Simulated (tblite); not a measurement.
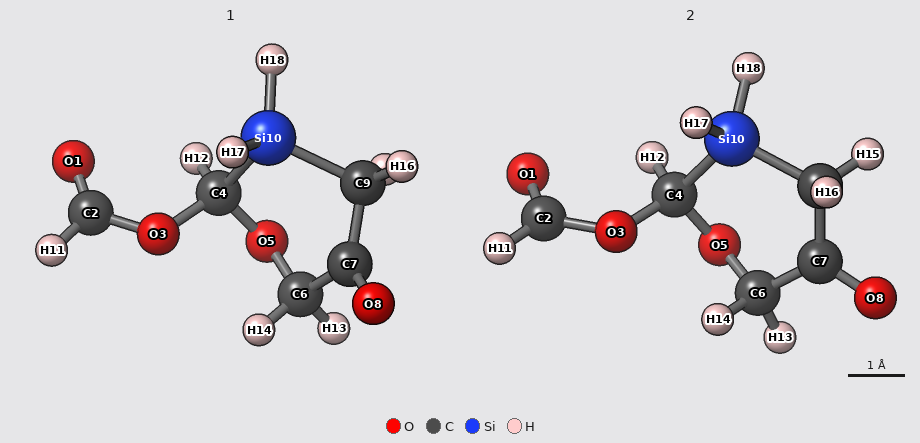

Two geometries of C$_{5}$H$_{8}$O$_{4}$Si, drawn at one scale. One is the start of a relaxation, the other its converged end. The picture is a ball-and-stick view, seen at a tilt.

Level of theory: GFN2-xTB geometry optimisation, gas phase in tblite 0.8.0. 

Which one is relaxed?

Answer. Structure 1 is the relaxed one. The atom that moves furthest after the best rigid fit is O8 (1.34 Å). By element the largest moves are O 1.34 Å, H 1.04 Å, C 0.40 Å, Si 0.18 Å. Among the contacts that change: C4–Si10 1.854 → 1.933 Å, O1–C2 1.266 → 1.194 Å, C9–Si10 1.848 → 1.911 Å, C2–O3 1.382 → 1.319 Å. Among the angles between lasting bonds that change: C4–Si10–C9 110.1° → 98.0°, O3–C2–H11 119.7° → 108.5°, C6–C7–C9 124.2° → 114.7°. Groups turn about C7–C9 by about 65°, C9–Si10 by about 50°, C6–C7 by about 45°. After 105 geometry steps the energy has fallen by 89.9 kJ/mol. Cost: 1.5 s on 1 thread of Arm Neoverse N1 (shared host).
